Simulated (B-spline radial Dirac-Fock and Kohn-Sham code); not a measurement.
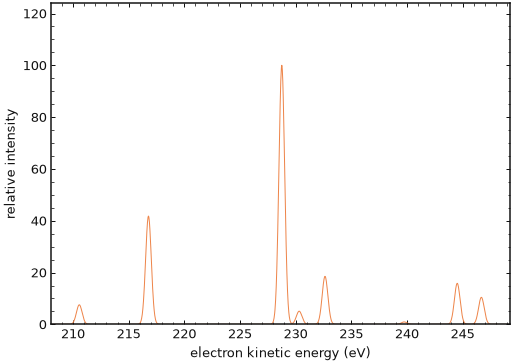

**Figure.** The Auger multiplet of an N6 hole with both final holes in O45, broadened by 0.60 eV full width. Kinetic energies count from the vacuum level; very weak lines are left out. Lines are named by their largest jj component, which in light atoms can differ from the customary names. Species: Fm³⁺ in the configuration [Rn] 5f9 6d2, which is not the ground configuration. The calculation used Dirac–Fock ΔSCF energies in intermediate coupling of the two holes, Coulomb rates, valence shells as spectators (a radial B-spline solver).

Summarise the result.

The strongest line is N6-O4O5 J=4 at 228.8 eV (50 % of the multiplet), followed by N6-O4O4 J=2 at 216.8 eV (21 %), N6-O4O5 J=3 at 232.6 eV (9.2 %), N6-O5O5 J=2 at 244.5 eV (7.9 %). The lines shown span 210.6 eV to 246.7 eV.
